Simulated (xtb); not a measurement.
## Geometry relaxation of C2H7InO2 (part 1 of 4)

C2H7InO2, computed with GFN2-xTB, ALPB solvent methanol (xtb 6.7.1).

The starting geometry was optimised with GFN2-xTB.

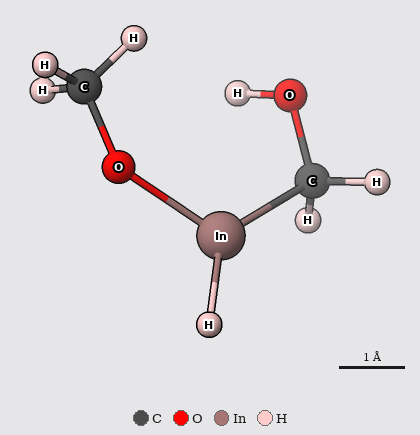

*The starting structure (ball-and-stick view, seen at a tilt). Sticks mark near contacts.*

Bond lengths as drawn: C–H 1.09 to 1.10 Å, C–In 2.33 Å, C–O 1.39 to 1.40 Å, H–In 1.75 Å, H–O 0.97 Å and In–O 1.98 Å.

## Summary

| quantity | value |
| --- | --- |
| outcome | converged |
| electrons treated | 30 |
| total energy | −17.167943 hartree |
| dispersion energy | −0.005682 hartree |
| solvation energy | −0.026123 hartree |
| basis functions | 33 |
| HOMO | −10.21 eV |
| LUMO | −7.62 eV |
| dipole moment | 6.00 D |
| hardware | 1 thread of Intel Xeon @ 2.70GHz, 189 GiB of memory available, shared host |
| peak memory | 0.072 GiB |

## Remarks

Settings noted for this run: method = gfn2-xtb; task = optimise; x = {"surface_grid": "tight"}; geo = {"prev": "A"}; sm = ALPB; solvent = methanol.

## Input file (mol.xyz)
```
12
C2H7InO2
C     -1.83079    -0.55162     1.03177
O     -0.53658    -0.41310     1.54891
In     1.24677     0.15112     0.90981
C      1.46922     0.59885    -1.36840
O      0.19414     0.68177    -1.92420
H     -2.05376     0.18989     0.25491
H     -1.98054    -1.55449     0.61252
H     -2.54681    -0.41202     1.84918
H      2.18839     0.11542     2.38041
H      1.94039     1.57512    -1.46589
H      2.08735    -0.17443    -1.83274
H     -0.17776    -0.20650    -1.99628
```

## File detailed.inp
```
$chrg 0
$spin 0
$gbsa
   gbsagrid=tight
$end
```

Launch command:
```bash
xtb mol.xyz --alpb methanol -I detailed.inp -o > xtb.out 2> xtb.err
```

## The program's output
```
* xtb version 6.7.1
   ID    Z sym.   atoms
    1    6 C      1, 4
    2    8 O      2, 5
    3   49 In     3
    4    1 H      6-12

           -------------------------------------------------
          |                Calculation Setup                |
           -------------------------------------------------

          program call               : xtb mol.xyz --alpb methanol -I detailed.inp -o
          coordinate file            : mol.xyz
          omp threads                :                     1

           -------------------------------------------------
          |                 G F N 2 - x T B                 |
           -------------------------------------------------

      * Hamiltonian:
        H0-scaling (s, p, d)           1.850000    2.230000    2.230000
        zeta-weighting                 0.500000
      * Dispersion:
        s8                             2.700000
        a1                             0.520000
        a2                             5.000000
        s9                             5.000000
      * Repulsion:
        kExp                           1.500000    1.000000
        rExp                           1.000000
      * Coulomb:
        alpha                          2.000000
        third order                    shell-resolved
        anisotropic                    true
        a3                             3.000000
        a5                             4.000000
        cn-shift                       1.200000
        cn-exp                         4.000000
        max-rad                        5.000000

      * Solvation model:               ALPB
        Solvent                        methanol
        Parameter file                 internal GFN2-xTB/ALPB
        Dielectric constant                3.2700E+01
        Reference state                gsolv [1 M gas/solution]
        Free energy shift                  3.9449E-03 Eh       2.4755E+00 kcal/mol
        Temperature                        2.9815E+02 K
        Density                            7.9200E-01 kg/L
        Solvent mass                       3.2040E+01 g/mol
        Interaction kernel             P16
        Born radius scaling (c1)           1.6600E+00
        Born radii integrator          GBOBC
        Born offset                        0.0000E+00 a0       0.0000E+00 AA
        H-bond correction              true
        Ion screening                  false
        Surface tension                    1.0000E-05 Eh       1.5569E+01 dyn/cm
        Grid points                               974 per atom

          ...................................................
          :                      SETUP                      :
          :.................................................:
          :  # basis functions                  33          :
          :  # atomic orbitals                  32          :
          :  # shells                           18          :
          :  # electrons                        30          :
          :  max. iterations                   250          :
          :  Hamiltonian                  GFN2-xTB          :
          :  restarted?                      false          :
          :  GBSA solvation                   true          :
          :  PC potential                    false          :
          :  electronic temp.          300.0000000     K    :
          :  accuracy                    1.0000000          :
          :  -> integral cutoff          0.2500000E+02      :
          :  -> integral neglect         0.1000000E-07      :
          :  -> SCF convergence          0.1000000E-05 Eh   :
          :  -> wf. convergence          0.1000000E-03 e    :
          :  Broyden damping             0.4000000          :
          :  net charge                          0          :
          :  unpaired electrons                  0          :
          ...................................................

 iter      E             dE          RMSdq      gap      omega  full diag
   1    -17.1214442 -0.171214E+02  0.142E+01    3.26       0.0  T
   2    -17.1925818 -0.711377E-01  0.730E+00    2.84       1.0  T
   3    -17.1928867 -0.304879E-03  0.853E+00    3.10       1.0  T
   4    -17.2737193 -0.808326E-01  0.248E+00    2.83       1.0  T
   5    -17.2864560 -0.127368E-01  0.479E-01    2.83       1.0  T
   6    -17.2866021 -0.146100E-03  0.162E-01    2.83       1.0  T
   7    -17.2866100 -0.786579E-05  0.899E-02    2.82       1.0  T
   8    -17.2866224 -0.124170E-04  0.647E-02    2.83       1.0  T
   9    -17.2866256 -0.318698E-05  0.180E-02    2.82       1.6  T
  10    -17.2866257 -0.670835E-07  0.258E-03    2.83      11.2  T
  11    -17.2866257 -0.262223E-08  0.153E-03    2.83      18.9  T
  12    -17.2866257 -0.288107E-09  0.195E-04    2.83     147.9  T
  13    -17.2866257 -0.150280E-10  0.501E-05    2.83     576.6  T

   *** convergence criteria satisfied after 13 iterations ***

         #    Occupation            Energy/Eh            Energy/eV
      -------------------------------------------------------------
         1        2.0000           -0.7122217             -19.3805
       ...           ...                  ...                  ...
         9        2.0000           -0.5104845             -13.8910
        10        2.0000           -0.5080601             -13.8250
        11        2.0000           -0.4806390             -13.0789
        12        2.0000           -0.4634643             -12.6115
        13        2.0000           -0.4052606             -11.0277
        14        2.0000           -0.3988042             -10.8520
        15        2.0000           -0.3789640             -10.3121 (HOMO)
        16                         -0.2751455              -7.4871 (LUMO)
        17                         -0.1599791              -4.3533
        18                         -0.0803452              -2.1863
        19                         -0.0397400              -1.0814
        20                         -0.0152082              -0.4138
       ...                                ...                  ...
        32                          0.7421209              20.1941
      -------------------------------------------------------------
                  HL-Gap            0.1038185 Eh            2.8250 eV
             Fermi-level           -0.3270547 Eh           -8.8996 eV

 SCC (total)                   0 d,  0 h,  0 min,  0.008 sec
 SCC setup                      ...        0 min,  0.001 sec (  8.877%)
 Dispersion                     ...        0 min,  0.000 sec (  0.721%)
 classical contributions        ...        0 min,  0.000 sec (  0.181%)
 integral evaluation            ...        0 min,  0.001 sec ( 13.751%)
 iterations                     ...        0 min,  0.004 sec ( 48.519%)
 molecular gradient             ...        0 min,  0.002 sec ( 26.499%)
 printout                       ...        0 min,  0.000 sec (  1.309%)

         :::::::::::::::::::::::::::::::::::::::::::::::::::::
         ::                     SUMMARY                     ::
         :::::::::::::::::::::::::::::::::::::::::::::::::::::
         :: total energy             -17.166593493227 Eh    ::
         :: total w/o Gsasa/hb       -17.154277335700 Eh    ::
         :: gradient norm              0.012297805456 Eh/a0 ::
         :: HOMO-LUMO gap              2.825045721631 eV    ::
         ::.................................................::
         :: SCC energy               -17.286613245107 Eh    ::
         :: -> isotropic ES            0.072553865897 Eh    ::
         :: -> anisotropic ES          0.002190487396 Eh    ::
         :: -> anisotropic XC          0.000884426011 Eh    ::
         :: -> dispersion             -0.005773888052 Eh    ::
         :: -> Gsolv                  -0.021937409725 Eh    ::
         ::    -> Gelec               -0.009621252199 Eh    ::
         ::    -> Gsasa               -0.012938111559 Eh    ::
         ::    -> Ghb                 -0.003322965784 Eh    ::
         ::    -> Gshift               0.003944919816 Eh    ::
         :: repulsion energy           0.120019751880 Eh    ::
         :: add. restraining           0.000000000000 Eh    ::
         :: total charge               0.000000000000 e     ::
         :::::::::::::::::::::::::::::::::::::::::::::::::::::

      -----------------------------------------------------------
     |                   =====================                   |
     |                        A N C O P T                        |
     |                   =====================                   |
     |               Approximate Normal Coordinate               |
     |                Rational Function Optimizer                |
      -----------------------------------------------------------
      -----------------------------------------------------------
     |                   =====================                   |
     |                        A N C O P T                        |
     |                   =====================                   |
     |               Approximate Normal Coordinate               |
     |                Rational Function Optimizer                |
      -----------------------------------------------------------

          ...................................................
          :                      SETUP                      :
          :.................................................:
          :   optimization level            normal          :
          :   max. optcycles                   200          :
          :   ANC micro-cycles                  20          :
          :   degrees of freedom                30          :
          :.................................................:
          :   RF solver                   davidson          :
          :   write xtbopt.log                true          :
          :   linear?                        false          :
          :   energy convergence         0.5000000E-05 Eh   :
          :   grad. convergence          0.1000000E-02 Eh/α :
          :   maxmium RF displ.          1.0000000          :
          :   Hlow (freq-cutoff)         0.1000000E-01      :
          :   Hmax (freq-cutoff)         5.0000000          :
          :   S6 in model hess.         20.0000000          :
          ...................................................

generating ANC from exact Hessian ...
Using Lindh-Hessian (1995)
 Shifting diagonal of input Hessian by    1.0421751412810572E-002
 Lowest  eigenvalues of input Hessian
    0.010000    0.000000    0.000000    0.000000    0.000000    0.000000
    0.000000    0.010755    0.010888    0.011954    0.012317    0.013768
    0.017965    0.023124    0.027029    0.035008    0.049296    0.092602
 Highest eigenvalues
    1.071946    1.096088    1.104682    1.249167    1.458377    1.486324

........................................................................
.............................. CYCLE    1 ..............................
........................................................................

 iter      E             dE          RMSdq      gap      omega  full diag
   1    -17.2866257 -0.172866E+02  0.218E-05    2.83       0.0  T
   2    -17.2866257 -0.152767E-12  0.139E-05    2.83    2080.2  T
   3    -17.2866257 -0.497380E-13  0.695E-06    2.83    4153.8  T
     SCC iter.                  ...        0 min,  0.001 sec
     gradient                   ...        0 min,  0.002 sec
 * total energy  :   -17.1665935 Eh     change       -0.8142820E-11 Eh
   gradient norm :     0.0122904 Eh/α   predicted     0.0000000E+00 (-100.00%)
   displ. norm   :     0.1638080 α      lambda       -0.8181593E-03
   maximum displ.:     0.1078761 α      in ANC's #5, #6, #9, ...

........................................................................
.............................. CYCLE    2 ..............................
........................................................................

 iter      E             dE          RMSdq      gap      omega  full diag
   1    -17.2859968 -0.172860E+02  0.623E-01    2.75       0.0  T
   2    -17.2860574 -0.606135E-04  0.292E-01    2.75       1.0  T
   3    -17.2859421  0.115301E-03  0.565E-01    2.76       1.0  T
   4    -17.2860822 -0.140053E-03  0.374E-01    2.76       1.0  T
   5    -17.2863075 -0.225362E-03  0.340E-02    2.75       1.0  T
   6    -17.2863083 -0.771161E-06  0.637E-03    2.75       4.5  T
   7    -17.2863083 -0.209133E-07  0.253E-03    2.75      11.4  T
   8    -17.2863083 -0.164933E-08  0.481E-04    2.75      60.0  T
   9    -17.2863083 -0.271108E-10  0.164E-04    2.75     176.6  T
     SCC iter.                  ...        0 min,  0.003 sec
     gradient                   ...        0 min,  0.002 sec
 * total energy  :   -17.1671774 Eh     change       -0.5838754E-03 Eh
   gradient norm :     0.0091500 Eh/α   predicted    -0.4200556E-03 ( -28.06%)
   displ. norm   :     0.2087074 α      lambda       -0.6863961E-03
   maximum displ.:     0.1102272 α      in ANC's #5, #10, #11, ...

........................................................................
.............................. CYCLE    3 ..............................
........................................................................

 iter      E             dE          RMSdq      gap      omega  full diag
   1    -17.2848727 -0.172849E+02  0.647E-01    2.62       0.0  T
   2    -17.2849324 -0.597282E-04  0.275E-01    2.61       1.0  T
   3    -17.2851826 -0.250148E-03  0.479E-01    2.63       1.0  T
   4    -17.2853005 -0.117895E-03  0.279E-01    2.62       1.0  T
   5    -17.2854360 -0.135563E-03  0.419E-02    2.62       1.0  T
   6    -17.2854371 -0.110952E-05  0.593E-03    2.62       4.9  T
   7    -17.2854371 -0.173238E-07  0.485E-03    2.62       6.0  T
   8    -17.2854371 -0.281698E-08  0.616E-04    2.62      46.9  T
   9    -17.2854371 -0.178062E-09  0.348E-04    2.62      83.1  T
     SCC iter.                  ...        0 min,  0.003 sec
     gradient                   ...        0 min,  0.002 sec
 * total energy  :   -17.1675334 Eh     change       -0.3560742E-03 Eh
   gradient norm :     0.0129973 Eh/α   predicted    -0.3581474E-03 (   0.58%)
   displ. norm   :     0.0408917 α      lambda       -0.1599446E-03
   maximum displ.:     0.0273189 α      in ANC's #3, #5, #10, ...

........................................................................
.............................. CYCLE    4 ..............................
........................................................................

 iter      E             dE          RMSdq      gap      omega  full diag
   1    -17.2867879 -0.172868E+02  0.117E-01    2.59       0.0  T
   2    -17.2867891 -0.117946E-05  0.675E-02    2.59       1.0  T
   3    -17.2868038 -0.147745E-04  0.649E-02    2.59       1.0  T
   4    -17.2868073 -0.346849E-05  0.243E-02    2.59       1.2  T
   5    -17.2868086 -0.130814E-05  0.411E-03    2.59       7.0  T
   6    -17.2868086 -0.293948E-09  0.250E-03    2.59      11.5  T
   7    -17.2868086 -0.172076E-08  0.139E-03    2.59      20.7  T
   8    -17.2868086 -0.754302E-09  0.399E-04    2.59      72.3  T
   9    -17.2868086 -0.146191E-09  0.116E-04    2.59     248.7  T
     SCC iter.                  ...        0 min,  0.003 sec
     gradient                   ...        0 min,  0.002 sec
 * total energy  :   -17.1676463 Eh     change       -0.1128504E-03 Eh
   gradient norm :     0.0057667 Eh/α   predicted    -0.8010685E-04 ( -29.02%)
   displ. norm   :     0.0926544 α      lambda       -0.1314088E-03
   maximum displ.:     0.0701669 α      in ANC's #3, #10, #7, ...

........................................................................
.............................. CYCLE    5 ..............................
........................................................................

 iter      E             dE          RMSdq      gap      omega  full diag
   1    -17.2877256 -0.172877E+02  0.156E-01    2.56       0.0  T
   2    -17.2877286 -0.298729E-05  0.114E-01    2.56       1.0  T
   3    -17.2877716 -0.430464E-04  0.672E-02    2.56       1.0  T
   4    -17.2877745 -0.293424E-05  0.233E-02    2.56       1.2  T
   5    -17.2877757 -0.118854E-05  0.354E-03    2.56       8.2  T
   6    -17.2877757 -0.214110E-07  0.173E-03    2.56      16.7  T
   7    -17.2877757 -0.399687E-09  0.111E-03    2.56      26.1  T
   8    -17.2877757 -0.197744E-09  0.605E-04    2.56      47.7  T
   9    -17.2877757 -0.200124E-09  0.236E-04    2.56     122.1  T
     SCC iter.                  ...        0 min,  0.003 sec
     gradient                   ...        0 min,  0.002 sec
 * total energy  :   -17.1677193 Eh     change       -0.7302749E-04 Eh
   gradient norm :     0.0028620 Eh/α   predicted    -0.6626858E-04 (  -9.26%)
   displ. norm   :     0.0817581 α      lambda       -0.5482995E-04
   maximum displ.:     0.0605960 α      in ANC's #3, #1, #6, ...
```

Cost: the xtb run behind this (12 atoms in its input) took 0.18 s (wall time) on one thread of Intel Xeon at 2.7 GHz. The machine was shared with other jobs.
